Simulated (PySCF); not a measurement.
**C₃H₈N₂O₂Si: density, localisation and related maps**

```xyz
16

C    -1.7268   -1.9895    0.4424
O    -1.7312   -0.6619   -0.0038
Si   -0.4961    0.2276   -0.5499
N    -0.9666    1.8698   -0.7637
O     0.6294    0.1604    0.6356
C     1.8502    0.8377    0.6437
C     2.8770    0.0901   -0.0550
N     3.6663   -0.5245   -0.6070
H    -0.9194   -2.1570    1.1565
H    -1.6015   -2.6726   -0.4007
H    -2.6863   -2.1816    0.9236
H     0.0417   -0.2314   -1.8249
H    -1.2654    2.3781    0.0554
H    -1.5969    2.0736   -1.5211
H     1.7566    1.8231    0.1683
H     2.1615    0.9672    1.6892
```

Geometry: GFN2-xTB.

Theory: PySCF, PBE0/pcSseg-1, SCF density, gas phase, non-relativistic.

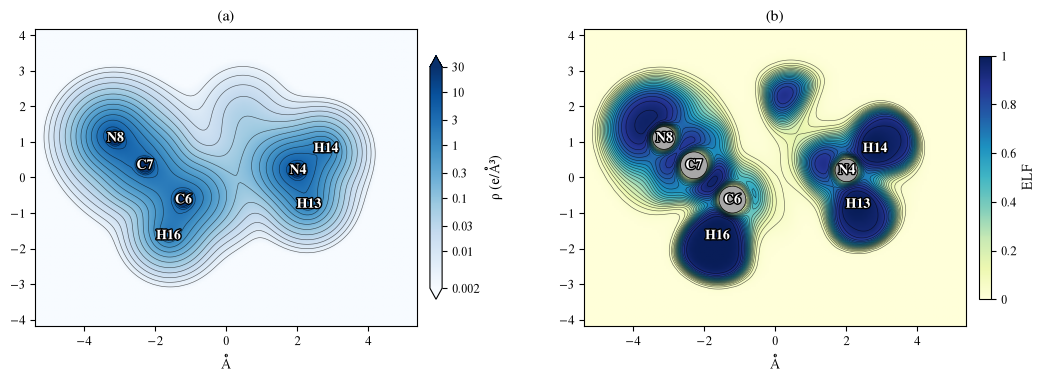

Figure 1. (a) electron density; (b) electron localisation function on the plane of atoms C7, C6 and H16. Grey discs cover the atomic cores in the ELF map.

Question: Describe what can be read from this map.

Answer: The plane passes through N, C and H nuclei.
C–N (1.14 Å): ρ is about 3.6 e/Å³ halfway; the ELF peaks at about 0.85 between the atoms (a multiple bond).
C–C (1.45 Å): ρ is about 1.9 e/Å³ halfway; the ELF peaks at about 0.95 between the atoms; a covalent bond.
N–H (1.01 Å): the density is about 2.8 e/Å³ at the midpoint; the ELF climbs to about 1 towards the hydrogen, as it does in any bond to H: a covalent bond by its length.
C–H (1.10 Å): the density is about 2 e/Å³ at the midpoint; the ELF climbs to about 1 towards the hydrogen: an ordinary covalent bond to hydrogen.
The ELF also peaks beside N8, away from the bonds: lone-pair regions.

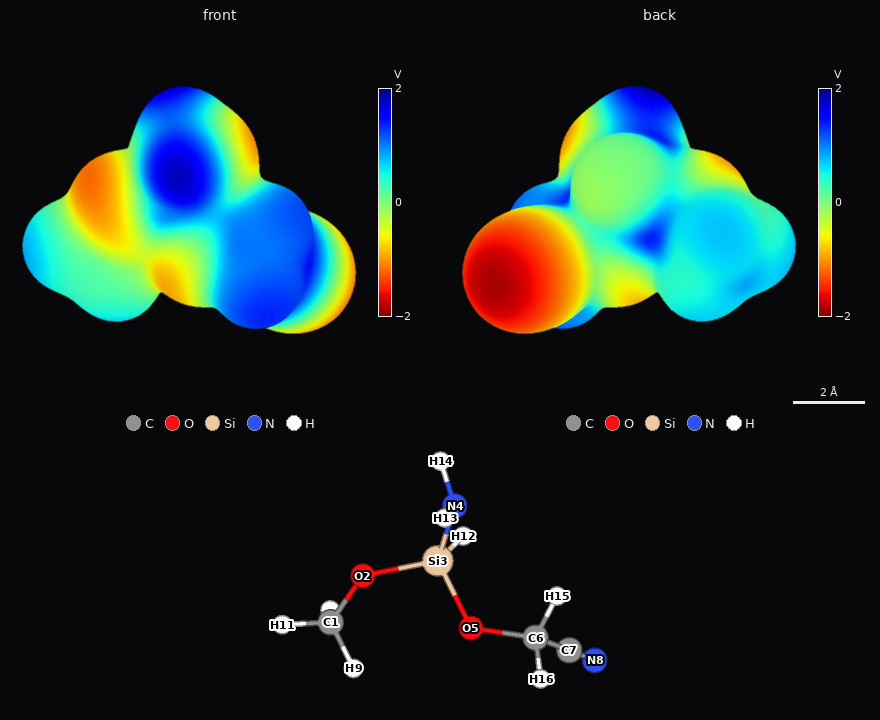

Figure 2. The electrostatic potential painted on the density surface at 0.002 e/bohr³, seen from the front and from behind; the colour scale runs from red (negative) to blue (positive). The bare structure is drawn below in the same view.

Question: Which sites attract a positive test charge, and which a negative one?

Answer: A positive charge is drawn to the negative regions and a negative charge to the positive ones. The most negative region (about −1.8 V, or −42 kcal/mol for a unit charge) lies over N8, the most positive (about +1.8 V, or +42 kcal/mol for a unit charge) over H13 and H14. N8 is a likely acceptor of a hydrogen bond.

Run time: the PBE0/pcSseg-1 NMR shielding run behind this (16 atoms in its input) took 34 s of wall time on one thread of Arm Neoverse V1, with a peak memory of 0.82 GiB. The host was shared, so the time is rough.
